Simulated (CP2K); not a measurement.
# Inner-shell spectrum of benzonitrile, part 2 of 2

Aim: the absorption lines of gas-phase benzonitrile (N K edge), atom by atom, and how they depend on functional, basis and the core-level correction.

CP2K 2026.2; core excitations of benzonitrile by linear-response TDDFT with core-valence separation.

So far. Step 4 (GW2X correction, N K edge): Against PBEh(45%) in aug-cc-pVDZ, the leading line moves by +5.28 eV, to 400.46 eV. Step 5 (Another basis, N K edge): Against PBEh(45%) in aug-cc-pVDZ, the leading line moves by -0.51 eV, to 394.67 eV; the strength of N1's goes from 0.0463 to 0.0488.

### 6. Full TDDFT, N K edge

Level of this step: core excitations by linear-response TDDFT with core-valence separation, all-electron GAPW, PBEh(45%) (CP2K).

Changed: the Tamm–Dancoff approximation dropped. The orbitals of the earlier run with this functional and basis are copied in, so most of the SCF is skipped.

Input file run.inp:

```
&GLOBAL
  PROJECT mol
  RUN_TYPE ENERGY
  PRINT_LEVEL LOW
  PREFERRED_DIAG_LIBRARY SCALAPACK
&END GLOBAL
&FORCE_EVAL
  &DFT
    BASIS_SET_FILE_NAME EMSL_BASIS_SETS
    POTENTIAL_FILE_NAME POTENTIAL
    AUTO_BASIS RI_XAS MEDIUM
    CHARGE 0
    &MGRID
      CUTOFF 300
      REL_CUTOFF 50
      NGRIDS 5
    &END MGRID
    &QS
      METHOD GAPW
    &END QS
    &POISSON
      PERIODIC NONE
      PSOLVER WAVELET
    &END POISSON
    &SCF
      SCF_GUESS RESTART
      EPS_SCF 1.0E-07
      MAX_SCF 60
    &END SCF
    &XC
      &XC_FUNCTIONAL
        &HYB_GGA_XC_PBEH
          _BETA 0.45
        &END HYB_GGA_XC_PBEH
      &END XC_FUNCTIONAL
      &HF
        FRACTION 0.45
        &MEMORY
          MAX_MEMORY 6000
        &END MEMORY
      &END HF
    &END XC
    &XAS_TDP
      &DONOR_STATES
        DEFINE_EXCITED BY_INDEX
        ATOM_LIST 1
        STATE_TYPES 1s
        N_SEARCH 8
        LOCALIZE
      &END DONOR_STATES
      TAMM_DANCOFF F
      N_EXCITED 30
      GRID N 150 200
      &KERNEL
        RI_REGION 3
        &XC_FUNCTIONAL
          &HYB_GGA_XC_PBEH
            _BETA 0.45
          &END HYB_GGA_XC_PBEH
        &END XC_FUNCTIONAL
        &EXACT_EXCHANGE
          FRACTION 0.45
        &END EXACT_EXCHANGE
      &END KERNEL
    &END XAS_TDP
    &LOCALIZE
    &END LOCALIZE
  &END DFT
  &SUBSYS
    &CELL
      ABC 15 15 15
      PERIODIC NONE
    &END CELL
    &TOPOLOGY
      &CENTER_COORDINATES
      &END CENTER_COORDINATES
    &END TOPOLOGY
    &COORD
      N     3.603092    0.644174    0.042659
      C     2.454902    0.436464    0.027369
      C     1.047274    0.185494    0.010665
      C     0.142412    1.259359    0.102663
      C    -1.228714    1.008386    0.087134
      C    -1.703936   -0.303076   -0.018788
      C    -0.804264   -1.370332   -0.109758
      C     0.569512   -1.134178   -0.095567
      H     0.523542    2.275864    0.185786
      H    -1.929054    1.839855    0.158213
      H    -2.777061   -0.492242   -0.031295
      H    -1.175160   -2.391344   -0.193135
      H     1.277454   -1.958424   -0.165947
    &END COORD
    &KIND N
      BASIS_SET aug-cc-pVDZ
      POTENTIAL ALL
    &END KIND
    &KIND C
      BASIS_SET aug-cc-pVDZ
      POTENTIAL ALL
    &END KIND
    &KIND H
      BASIS_SET aug-cc-pVDZ
      POTENTIAL ALL
    &END KIND
  &END SUBSYS
&END FORCE_EVAL
```

Run with:

```console
OMP_NUM_THREADS=4 cp2k.psmp -i run.inp -o run.out
```

Numbers of over 12 decimals in the logs are rounded to 6 here.

What it wrote:

```text
 [... SCF ...]
 Total energy:                                              -324.164453
 [...]
  # Start of calculations for donor state of type 1s for atom   1 of kind N
    The following localized MO(s) have been associated with the donor state(s)
    based on the overlap with the components of a minimal STO basis:
                                             Spin   MO index     overlap(sum)
                                                1          1          0.99287
    The next best overlap for spin 1 is 0.00000 for MO with index    1
    Mulliken population analysis retricted to the associated MO(s) yields:
                                                  Spin  MO index     charge
                                                     1         1      0.993
    Calculations done:
    First singlet XAS excitation energy (eV):                395.182779
  !===========================================================================!
  !     End of TDDFPT driven X-rays absorption spectroscopy calculations      !
  !===========================================================================!
 ENERGY| Total FORCE_EVAL ( QS ) energy [hartree]           -324.164453
```

Elapsed: 22 s, on 4 threads of Arm Neoverse V1, shared host; peak memory 3.1 GiB.

Against PBEh(45%) in aug-cc-pVDZ, the leading lines stay where they were.

### 7. A changed run, N K edge

In this try the input is made faulty on purpose, to show what that does.

Input file run.inp:

```
&GLOBAL
  PROJECT mol
  RUN_TYPE ENERGY
  PRINT_LEVEL LOW
  PREFERRED_DIAG_LIBRARY SCALAPACK
&END GLOBAL
&FORCE_EVAL
  &DFT
    BASIS_SET_FILE_NAME EMSL_BASIS_SETS
    POTENTIAL_FILE_NAME POTENTIAL
    AUTO_BASIS RI_XAS MEDIUM
    CHARGE 0
    &MGRID
      CUTOFF 300
      REL_CUTOFF 50
      NGRIDS 5
    &END MGRID
    &QS
      METHOD GAPW
    &END QS
    &POISSON
      PERIODIC NONE
      PSOLVER WAVELET
    &END POISSON
    &SCF
      SCF_GUESS RESTART
      EPS_SCF 1.0E-07
      MAX_SCF 60
    &END SCF
    &XC
      &XC_FUNCTIONAL
        &HYB_GGA_XC_PBEH
          _BETA 0.45
        &END HYB_GGA_XC_PBEH
      &END XC_FUNCTIONAL
      &HF
        FRACTION 0.45
        &MEMORY
          MAX_MEMORY 6000
        &END MEMORY
      &END HF
    &END XC
    &XAS_TDP
      &DONOR_STATES
        DEFINE_EXCITED BY_INDEX
        ATOM_LIST 1
        STATE_TYPES 1s
        N_SEARCH 8
        LOCALIZE
      &END DONOR_STATES
      TAMM_DANCOFF T
      N_EXCITED 2
      GRID N 150 200
      &KERNEL
        RI_REGION 3
        &XC_FUNCTIONAL
          &HYB_GGA_XC_PBEH
            _BETA 0.45
          &END HYB_GGA_XC_PBEH
        &END XC_FUNCTIONAL
        &EXACT_EXCHANGE
          FRACTION 0.45
        &END EXACT_EXCHANGE
      &END KERNEL
    &END XAS_TDP
    &LOCALIZE
    &END LOCALIZE
  &END DFT
  &SUBSYS
    &CELL
      ABC 15 15 15
      PERIODIC NONE
    &END CELL
    &TOPOLOGY
      &CENTER_COORDINATES
      &END CENTER_COORDINATES
    &END TOPOLOGY
    &COORD
      N     3.603092    0.644174    0.042659
      C     2.454902    0.436464    0.027369
      C     1.047274    0.185494    0.010665
      C     0.142412    1.259359    0.102663
      C    -1.228714    1.008386    0.087134
      C    -1.703936   -0.303076   -0.018788
      C    -0.804264   -1.370332   -0.109758
      C     0.569512   -1.134178   -0.095567
      H     0.523542    2.275864    0.185786
      H    -1.929054    1.839855    0.158213
      H    -2.777061   -0.492242   -0.031295
      H    -1.175160   -2.391344   -0.193135
      H     1.277454   -1.958424   -0.165947
    &END COORD
    &KIND N
      BASIS_SET aug-cc-pVDZ
      POTENTIAL ALL
    &END KIND
    &KIND C
      BASIS_SET aug-cc-pVDZ
      POTENTIAL ALL
    &END KIND
    &KIND H
      BASIS_SET aug-cc-pVDZ
      POTENTIAL ALL
    &END KIND
  &END SUBSYS
&END FORCE_EVAL
```

What it wrote:

```text
 [... SCF ...]
 Total energy:                                              -324.164453
 [...]
  # Start of calculations for donor state of type 1s for atom   1 of kind N
    The following localized MO(s) have been associated with the donor state(s)
    based on the overlap with the components of a minimal STO basis:
                                             Spin   MO index     overlap(sum)
                                                1          1          0.99287
    The next best overlap for spin 1 is 0.00000 for MO with index    1
    Mulliken population analysis retricted to the associated MO(s) yields:
                                                  Spin  MO index     charge
                                                     1         1      0.993
    Calculations done:
    First singlet XAS excitation energy (eV):                395.183752
  !===========================================================================!
  !     End of TDDFPT driven X-rays absorption spectroscopy calculations      !
  !===========================================================================!
 ENERGY| Total FORCE_EVAL ( QS ) energy [hartree]           -324.164453
```

The job ended after 22 s (4 threads; peak memory 3.1 GiB; 68 s of CPU time).

The input has a fault: far too few excited states. Against PBEh(45%) in aug-cc-pVDZ, the leading lines stay where they were.

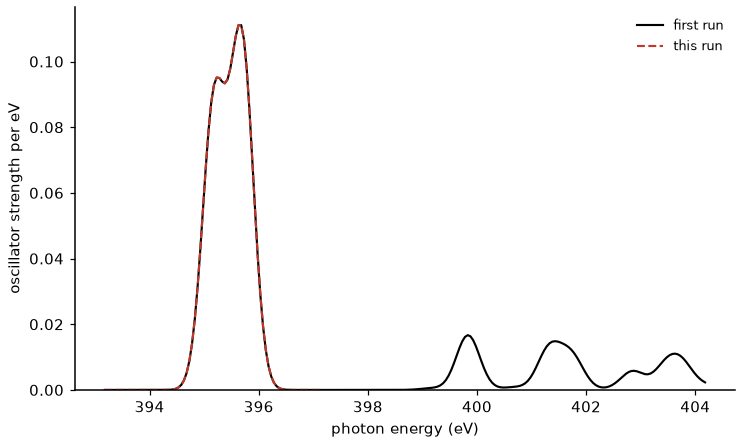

This run beside the first.

### 8. The N K edge level by level

| level | exact exchange (%) | N1 (eV) |
| --- | --- | --- |
| PBEh(45%) | 45 | 395.18 |
| PBEh(45%) + GW2X | 45 | 400.46 |

Leading lines.

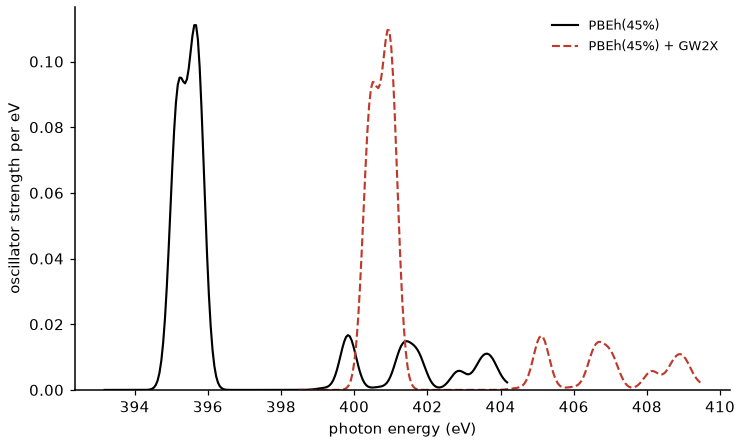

The spectrum at each level.

### 9. Outcome

- N 1s ionisation energy, PBEh(45%) + GW2X: N1 406.02 eV
- N K edge, leading lines, PBEh(45%) + GW2X: N1 400.46 eV

Lines are vertical, at one geometry, with no vibrational structure. GW2X ionisation energies and lines can be off by 1 to 2 eV either way, and a good line position may hide errors that cancel. These values hold no scalar relativity, about 0.2 eV for N 1s. Rydberg lines, and the discretised continuum above threshold, depend on the basis and the box.

[Banner, clock and machine lines of the logs are left out without a mark of their own.]

[Logs are printed without paths, hosts, clocks, repeated set-up lines and the standing remarks that a program may print on its own settings, such as how far it seeks lower states.]

[Hosts, paths, dates, database ids (printed as entryN), source tags and the programs' standing remarks are cut or masked in the printed files.]
